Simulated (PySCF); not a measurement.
# C4H6Ce (charge −1): single-point calculation

The run: single-point calculation of C4H6Ce, charge −1. Method and program: RKS PBE0, Ce lcecp-1-SVP with ECP47, C def2-SVP, H def2-SVP; non-relativistic Hamiltonian with a scalar-relativistic core potential; density fitting (PySCF 2.14.0).

It belongs to a series of runs on one base structure; here: finer grid at the relaxed geometry.

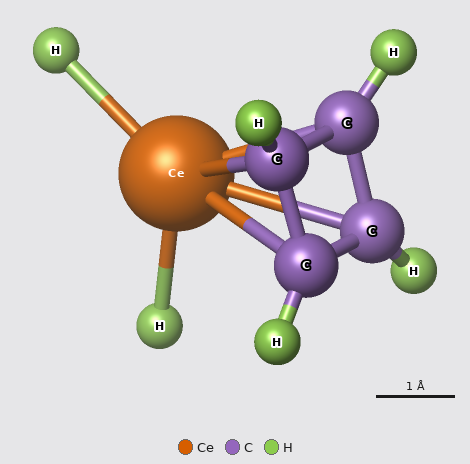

The structure (ball-and-stick view, seen at a tilt). Sticks mark near contacts. Bond lengths as drawn: Ce–H 2.23 to 2.30 Å, C–C 1.41 to 1.49 Å, C–Ce 2.54 to 2.76 Å and C–H 1.09 to 1.10 Å.

**Input**
```python
mol = gto.M(atom='''
Ce    -0.15801    -0.00000    -0.65951
C      0.75922     0.70518     1.84354
C     -0.69819     0.74570     1.70639
C     -0.69819    -0.74570     1.70639
C      0.75922    -0.70518     1.84354
H      1.55373     1.45757     1.77823
H     -1.43993     1.44466     2.10627
H     -1.43993    -1.44466     2.10627
H      1.55373    -1.45757     1.77823
H      1.95006    -0.00000    -1.39865
H     -1.76729     0.00000    -2.30701''',
    basis={'Ce': 'lcecp-1-SVP', 'C': 'def2-SVP', 'H': 'def2-SVP'},
    ecp={'Ce': 'lcecp-1-SVP'},
    charge=-1, spin=0)
mf = dft.RKS(mol, xc='PBE0')
mf.grids.atom_grid = (75, 302)  # f atoms: at least (60, 302), unpruned
mf = mf.density_fit()  # Ce AutoAux, C def2-universal-JKFIT, H def2-universal-JKFIT
mf.conv_tol = 1e-09; mf.max_cycle = 55
mf.kernel(dm0)
```

The script is an equivalent of the set-up of the self-consistent field. The run itself was carried out by a driver, which started from the orbitals of the step before it where there was one and computed the further properties.

Launched with:
```bash
OMP_NUM_THREADS=2 python <driver script>
```

**The program's output**
```
init E= -187.873466070357
  HOMO = -0.0246281791961037  LUMO = 0.102477372687123  gap/eV = 3.45872
cycle= 1 E= -187.873466077955  delta_E= -7.6e-09  |g|= 3.7e-05  |ddm|= 0.00147
  HOMO = -0.0246192026922042  LUMO = 0.102483046647274  gap/eV = 3.45863
cycle= 2 E= -187.873466077863  delta_E= 9.15e-11  |g|= 4.55e-05  |ddm|= 0.00019
  HOMO = -0.0246238075047055  LUMO = 0.102480903864849  gap/eV = 3.45870
cycle= 3 E= -187.873466078442  delta_E= -5.79e-10  |g|= 9.77e-06  |ddm|= 0.000108
  HOMO = -0.0246231106493794  LUMO = 0.102480256260506  gap/eV = 3.45866
Extra cycle  E= -187.873466078393  delta_E= 4.95e-11  |g|= 1.66e-05  |ddm|= 3.35e-05
converged SCF energy = -187.873466078393
```

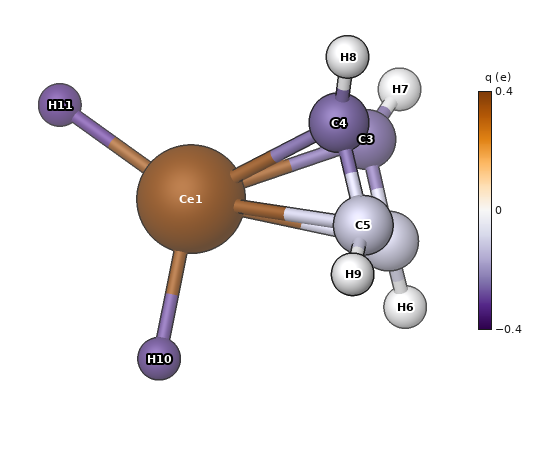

Mulliken charges, as the colour of each atom (ball-and-stick view, seen at a tilt; atoms are numbered from 1 in the order of the input; Mulliken charges depend strongly on the basis). By element: Ce +0.38, C −0.26 to −0.11 and H −0.32 to −0.01 e.

**Summary**

| quantity | value |
| --- | --- |
| outcome | converged |
| total energy | −187.873466 hartree |
| HOMO | −0.67 eV |
| LUMO | 2.79 eV |
| largest force (length of the vector) | 0.013 eV/Å |
| hardware | 2 threads of Arm Neoverse V1, 24 GiB of memory available, shared host |
| wall time | 25 s (CPU time 51 s) |
| peak memory | 2.9 GiB |
